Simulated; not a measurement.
This input was run:

```
crystal:
  lattice:
    - [-0.175757, 5.436967, 0.090285]
    - [5.799124, -0.175757, 0.04267]
    - [2.769088, 2.540476, -5.504706]
  atoms:
    - { symbol: Cu, position: [0.000731, 0.978092, 0.029222] }
    - { symbol: Cu, position: [0.738875, 0.245638, 0.511235] }
    - { symbol: Zn, position: [0.246055, 0.731888, 0.502209] }
    - { symbol: Sn, position: [0.508091, 0.509311, 0.991011] }
    - { symbol: S, position: [0.384983, 0.886722, 0.743857] }
    - { symbol: S, position: [0.112965, 0.119001, 0.24273] }
    - { symbol: S, position: [0.90221, 0.362206, 0.743647] }
    - { symbol: S, position: [0.654653, 0.628112, 0.259775] }
kpoints:
  mp_grid: { grid: [4, 4, 3], shift: [0.5, 0.5, 0.0] }
magnetization:
  spin_polarized: true
scf:
  occupations: { method: fermi_dirac, width: 0.0215 }
  lower_state_search: "off"
  max_iter: 200
hamiltonian:
  pseudopotentials: { kind: paw }
  xc: lda
  hubbard:
    projectors: all-electron-ortho-atomic
    sites: [{ species: Cu, l: d, u_eff: 4.1 }, { species: S, l: p, u_eff: 0.0 }]
    v: [{ species: [Cu, S], l: [d, p], v: 1.32, r_cut: 2.558 }]
basis:
  ecutwfc: 420
  fft_grid_basis: typed
output:
  forces: true
  stress: true
  eigenvalues: true
  bader: true
  populations: true
  elf: true
  write_potential: true
  volumetric_format: npy
  dos:
    e_range: [-12, 8]
    de: 0.05
    projected: { site_lists: { Cu: [Cu], S: [S], Sn: [Sn], Zn: [Zn] } }
checkpoint:
  read: saved_state
```

Predict the main features of the density of states.

There is a gap; over the k points computed it is 0.81 eV. By projected weight, the top eV of the valence band is S 3p (65 %) and Cu 3d (30 %); the bottom eV of the conduction band is S 3p (60 %) and Sn 5s (25 %). The upper group of valence states starts about 5.2 eV under the valence-band top, with a gap beneath it; it holds about 42 electrons a cell. Over the range shown, the centre of the Cu 3d weight lies 2.9 eV below the valence-band top, and the shell is essentially full.

The atoms aren't at rest in this cell (largest force 1.4 eV/Å), so the relaxed material can differ. The run started without moments. The cell is at −8 GPa in this functional.

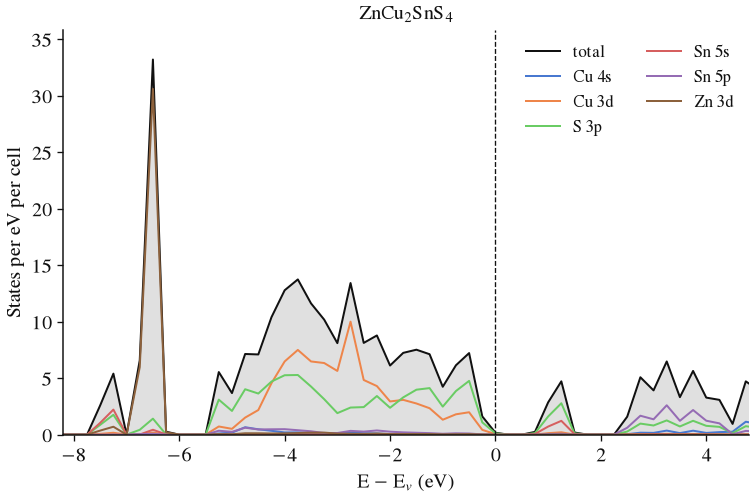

Density of states. Energies are counted from the top of the valence band. The partial curves are projected on Löwdin-orthogonalised atomic shells.

Timing: the run behind this (8 atoms in its input) took 2.6 min of wall time on one thread (processor not recorded). The program was a development build.
